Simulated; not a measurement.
# The atoms of amorphous TaO₂.₂₁

Amorphous TaO₂.₂₁ at 8.09 g/cm³. 77 atoms were held at 3200 K for 0.7 ps with the machine-learned potential MACE-MP-0b2 and cooled to 300 K within 2.7 ps, a quench that leaves the atoms little time to order. After that cell and atoms were relaxed with PBE. The frame is the periodic cell; solids at its faces reach over the edge.

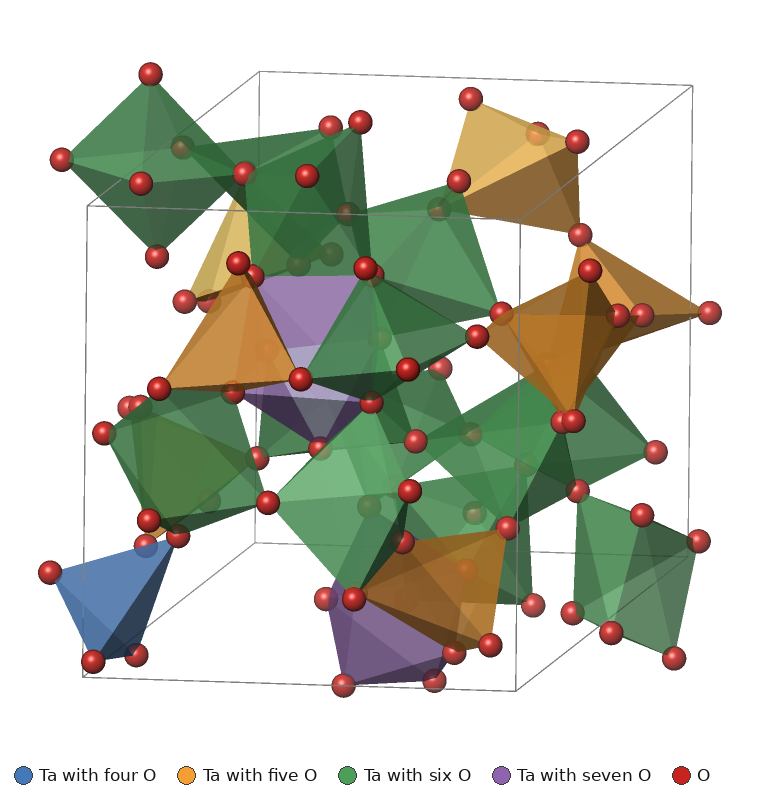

Each solid has a Ta atom inside and that atom's O neighbours at its corners; the colour tells how many there are. 13 of the 24 Ta atoms have six neighbours, 8 five, 2 seven and 1 four. Of the 86 pairs of neighbouring polyhedra, 59 share a corner, 24 an edge and 3 a face.

Values given without a source come from calculations.

Measured cost: 13 min on 4 threads of Arm Neoverse V2, shared host (cell relaxation, PBE, Ta24O53, 77 atoms, k-mesh 1×1×1, cutoff 420 eV).
